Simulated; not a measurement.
# Calculations on CH8BInSi

### Relaxation

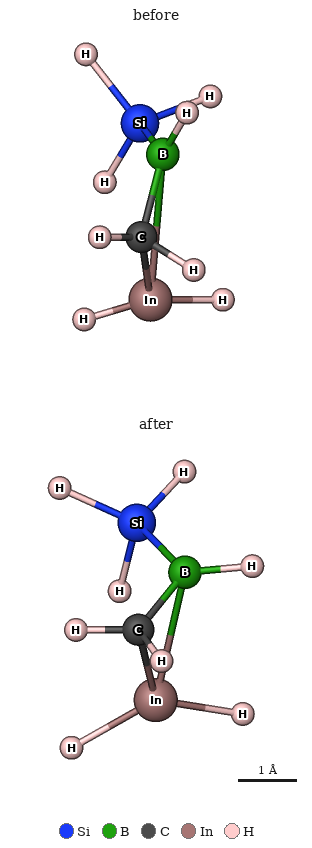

The structure of CH$_{8}$BInSi before (top) and after (bottom) a relaxation, at one scale.

A ball-and-stick model, seen from a free direction.

The run was meant to prepare an end point of a later path (hydrogen shift) calculation, from a guessed geometry; whether the relaxed structure still is that end point isn't judged here.

The calculation used an electronic-structure code, RKS PBE0/def2-mTZVP.

The input:
```yaml
crystal:
  periodic: [false, false, false]
  atoms:
    - { symbol: Si, position_ang: [-0.7919, 1.4189, 0.091] }
    - { symbol: B, position_ang: [-0.8575, -0.3056, -0.7214] }
    - { symbol: C, position_ang: [0.4305, -1.1824, -0.7264] }
    - { symbol: In, position_ang: [1.4158, -0.5525, 1.0587] }
    - { symbol: H, position_ang: [0.4861, 1.7257, 0.6409] }
    - { symbol: H, position_ang: [-1.1383, 2.4845, -0.9533] }
    - { symbol: H, position_ang: [-1.8327, 1.5298, 1.141] }
    - { symbol: H, position_ang: [-1.7853, -0.6756, -1.2768] }
    - { symbol: H, position_ang: [0.7852, -1.3672, -1.7142] }
    - { symbol: H, position_ang: [0.265, -2.1431, -0.1715] }
    - { symbol: H, position_ang: [0.7155, -0.7168, 2.293] }
    - { symbol: H, position_ang: [2.3846, -0.2706, 0.3732] }
basis:
  gaussian: { orbitals: def2-mTZVP }
hamiltonian:
  xc: pbe0
relax:
  f_tol: 0.02
  max_steps: 50
```

Command:
```bash
dft run input.yaml --threads 2 --pin off --max-ram 3072MiB --backend cpu --events-out ev --progress --plain --runs-dir out
```

> Summarise the run.

After 19 accepted moves (20 points after the start) the energy has fallen by 618.0 kJ/mol. The largest force component goes from 16 to 0.02 eV/Å. The line search rejected the trial step at point 13 of the run, counted from 0. The largest move after the best rigid fit is that of H8, 1.51 Å. Largest moves by element: H 1.51 Å, B 0.42 Å, C 0.38 Å, In 0.22 Å, Si 0.21 Å. Near-neighbour distances that change, for instance: In4–H12 1.220 → 1.721 Å, B2–In4 2.898 → 2.596 Å, In4–H11 1.429 → 1.718 Å, C3–In4 2.134 → 2.326 Å. Bond angles that change, for instance: In4–C3–H9 132.3° → 96.9°, H11–In4–H12 154.3° → 127.5°, In4–C3–H10 84.7° → 110.0°.

### Relaxation

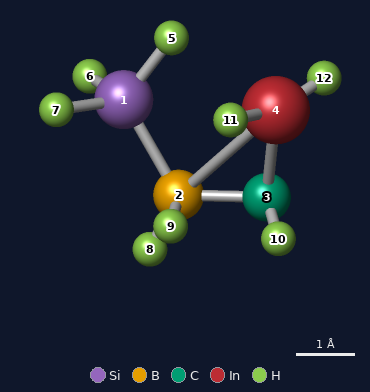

Starting structure of CH8BInSi. A ball-and-stick model, seen at a tilt.

The run was meant to prepare an end point of a later path (hydrogen shift) calculation, from a guessed geometry; whether the relaxed structure still is that end point isn't judged here.

Level of theory: RKS PBE0/def2-mTZVP.

Input file:
```yaml
crystal:
  periodic: [false, false, false]
  atoms:
    - { symbol: Si, position_ang: [-0.7919, 1.4189, 0.091] }
    - { symbol: B, position_ang: [-0.8575, -0.3056, -0.7214] }
    - { symbol: C, position_ang: [0.4305, -1.1824, -0.7264] }
    - { symbol: In, position_ang: [1.4158, -0.5525, 1.0587] }
    - { symbol: H, position_ang: [0.4861, 1.7257, 0.6409] }
    - { symbol: H, position_ang: [-1.1383, 2.4845, -0.9533] }
    - { symbol: H, position_ang: [-1.8327, 1.5298, 1.141] }
    - { symbol: H, position_ang: [-1.7853, -0.6756, -1.2768] }
    - { symbol: H, position_ang: [-1.21105, -1.02255, 0.13293] }
    - { symbol: H, position_ang: [0.265, -2.1431, -0.1715] }
    - { symbol: H, position_ang: [0.7155, -0.7168, 2.293] }
    - { symbol: H, position_ang: [2.3846, -0.2706, 0.3732] }
basis:
  gaussian: { orbitals: def2-mTZVP }
hamiltonian:
  xc: pbe0
relax:
  f_tol: 0.02
  max_steps: 50
```

Launched with:
```bash
dft run input.yaml --threads 2 --pin off --max-ram 3072MiB --backend cpu --events-out ev --progress --plain --runs-dir out
```

### Where does the relaxation end?

Over 25 accepted moves (27 points after the start) the energy falls by 215.4 kcal/mol. Largest force component: 16 eV/Å at the start, 0.0074 eV/Å at the end. The line search rejected the trial steps at points 6, 26 of the run, counted from 0. The largest move after the best rigid fit is that of H8, 1.70 Å. By element the largest moves are H 1.70 Å, C 1.34 Å, In 0.30 Å, Si 0.25 Å, B 0.23 Å. Near-neighbour distances that change, for instance: B2–H9 1.170 → 2.271 Å, C3–H9 1.860 → 1.090 Å, In4–H12 1.220 → 1.718 Å, B2–In4 2.898 → 2.596 Å. New bonds form, among them: C3–H9 (1.86 → 1.09 Å). Bonds break, among them: B2–H9 (1.17 → 2.27 Å). Bond angles that change, for instance: C3–In4–H12 88.0° → 124.1°, H11–In4–H12 154.3° → 127.4°, In4–C3–H10 84.7° → 109.8°.

The structure at the end:

```xyz
12

Si   -1.0126    1.5035    0.0069
B    -0.6833   -0.2907   -0.8697
C    -0.6441   -1.4801    0.0200
In    1.3062   -0.4706    0.7876
H     0.1686    1.6468    0.9845
H    -0.9264    2.7333   -0.8246
H    -2.1938    1.5948    0.9107
H    -0.2880   -0.3447   -1.9991
H    -1.1617   -1.5211    0.9784
H    -0.4175   -2.4737   -0.3685
H     1.3680   -0.7031    2.4909
H     2.5653    0.0953   -0.2357
```

The end point in the same view:

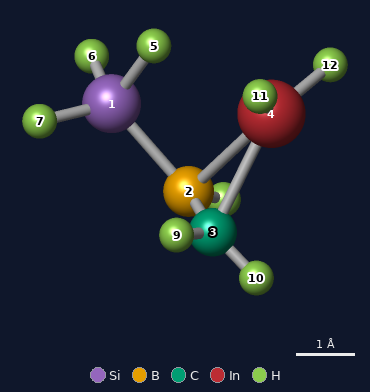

### Path

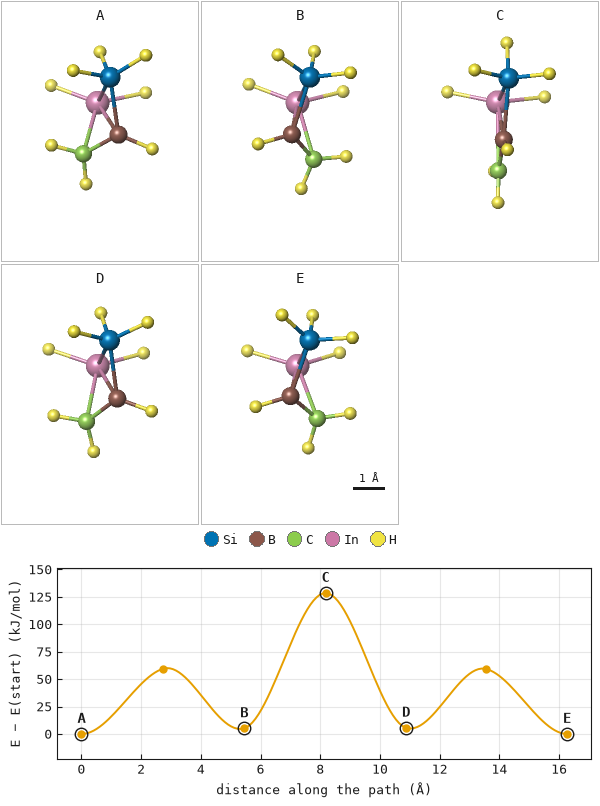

A search for the minimum-energy path of CH8BInSi by the nudged elastic band. Images are numbered from 0 (start) to 6 (end). Frames A to E are images 0, 2, 3, 4, 6. A ball-and-stick model, seen from a free direction.

Computed with RKS PBE0/def2-mTZVP. Set-up: 5 movable images; climbing image; force threshold 0.05 eV/Å; iteration limit 60; starting path through a guess of the saddle point.

### Describe the mechanism and the energy profile.

The two ends have the same energy, and the highest point, image 3, lies 128.5 kJ/mol above the start. The profile has 3 maxima (images 1, 3, 5) with a dip at image 2, 4 (+5.1 kJ/mol, +5.6 kJ/mol), so the process runs in steps. The path has more than one stage, and so few images may leave a stage unresolved. No bond forms or breaks between the ends. Among the angles between lasting bonds that change up to the highest image: In–C–H 96.9° → 170.5°, In–B–H 110.3° → 166.0°. The band converged in 36 iterations. The largest component of the band force went from 99 to 0.046 eV/Å. The climbing image converged on the top of the path. Its vibrational analysis gives one imaginary mode (448i cm⁻¹), as a transition state must have.

The run took 4.8 min on 2 threads of AMD EPYC 9R45 96-Core Processor (Zen 5), with other jobs on the host, peak memory 0.32 GiB.
